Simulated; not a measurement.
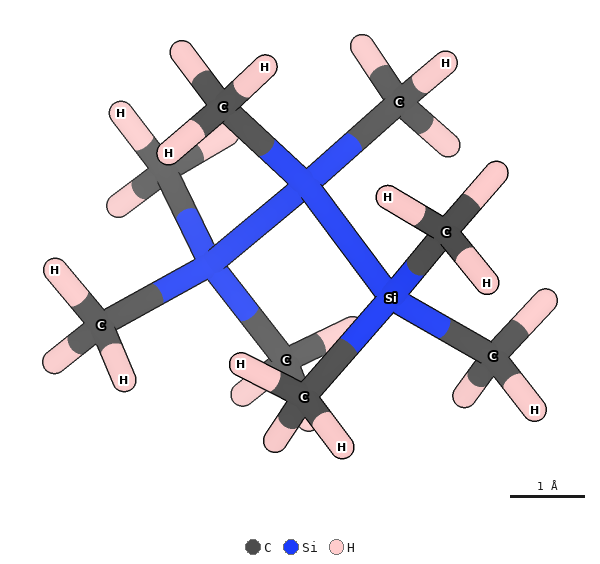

The input geometry (stick view, seen at a tilt).

**C8H24Si3 (charge −1): single-point calculation**

System: C8H24Si3, charge −1, multiplicity 3.
Method: UHF, rpa/def2-mTZVP.

The geometry comes from this level: PBE-D4/def2-SVP.

**The input**
```yaml
crystal:
  periodic: [false, false, false]
  atoms:
    - {symbol: C, position_ang: [2.149254, -0.864125, 1.638458]}
    - {symbol: Si, position_ang: [1.969199, -0.149670, -0.115622]}
    - {symbol: C, position_ang: [2.150607, -1.551315, -1.388457]}
    - {symbol: C, position_ang: [3.347497, 1.130055, -0.407400]}
    - {symbol: Si, position_ang: [-0.128480, 0.895114, -0.372158]}
    - {symbol: C, position_ang: [-0.150312, 2.519342, 0.635983]}
    - {symbol: C, position_ang: [-0.397422, 1.294255, -2.222377]}
    - {symbol: Si, position_ang: [-1.876513, -0.494383, 0.383724]}
    - {symbol: C, position_ang: [-1.703362, -2.242597, -0.346673]}
    - {symbol: C, position_ang: [-3.544144, 0.242528, -0.162609]}
    - {symbol: C, position_ang: [-1.841932, -0.598839, 2.282533]}
    - {symbol: H, position_ang: [3.162971, -1.290913, 1.792020]}
    - {symbol: H, position_ang: [1.410665, -1.672031, 1.819281]}
    - {symbol: H, position_ang: [1.990211, -0.082234, 2.409379]}
    - {symbol: H, position_ang: [3.137826, -2.051042, -1.293080]}
    - {symbol: H, position_ang: [2.068197, -1.159297, -2.423136]}
    - {symbol: H, position_ang: [1.363563, -2.321553, -1.256555]}
    - {symbol: H, position_ang: [3.273202, 1.572492, -1.422241]}
    - {symbol: H, position_ang: [3.286740, 1.958663, 0.327915]}
    - {symbol: H, position_ang: [4.351190, 0.663907, -0.312865]}
    - {symbol: H, position_ang: [0.016920, 2.316329, 1.713713]}
    - {symbol: H, position_ang: [0.645380, 3.212796, 0.292556]}
    - {symbol: H, position_ang: [-1.124682, 3.041624, 0.535824]}
    - {symbol: H, position_ang: [0.406758, 1.952457, -2.612602]}
    - {symbol: H, position_ang: [-0.400475, 0.365579, -2.829202]}
    - {symbol: H, position_ang: [-1.367571, 1.809076, -2.382714]}
    - {symbol: H, position_ang: [-2.563989, -2.881828, -0.056752]}
    - {symbol: H, position_ang: [-1.661149, -2.213065, -1.454965]}
    - {symbol: H, position_ang: [-0.777779, -2.736973, 0.013620]}
    - {symbol: H, position_ang: [-3.680385, 1.266209, 0.243211]}
    - {symbol: H, position_ang: [-4.391616, -0.380042, 0.194920]}
    - {symbol: H, position_ang: [-3.611131, 0.305478, -1.268286]}
    - {symbol: H, position_ang: [-0.884381, -1.023796, 2.646685]}
    - {symbol: H, position_ang: [-2.666491, -1.239110, 2.661466]}
    - {symbol: H, position_ang: [-1.958377, 0.406890, 2.736387]}
basis:
  gaussian: {orbitals: def2-mTZVP}
total_charge: -1
magnetization: {spin_polarized: true, initial_magnetization: 2}
hamiltonian: {xc: {name: HF}, pseudopotentials: {relativity: none}}
correlation: {method: rpa}
accuracy: high
scf: {omitted_lower_state_checks: [starts]}
```

Hardware: 6 threads of Intel Xeon @ 2.50GHz, 180 GiB of memory available, shared host.

Run as:
```bash
dft run in.yaml --threads 6 --pin off --events-out ev --progress --plain --max-ram 7833MiB
```

**Log**
```
Error: a molecule whose nuclei and cores have a total charge of 114 cannot have a net charge of -1 together with 2 unpaired electrons
```

**Outcome**

```json
{"quantity": "outcome", "value": "refused by the program"}
```

**Diagnosis**

The input was spoiled on purpose: the charge and multiplicity don't fit the number of electrons. The program refused the input: “a molecule whose nuclei and cores have a total charge of 114 cannot have a net charge of -1 together with 2 unpaired electrons”

The run behind this (35 atoms in its input) lasted 0.11 s of wall time on 6 threads of Intel Xeon at 2.5 GHz. The machine was shared with other jobs. The program was a development build.
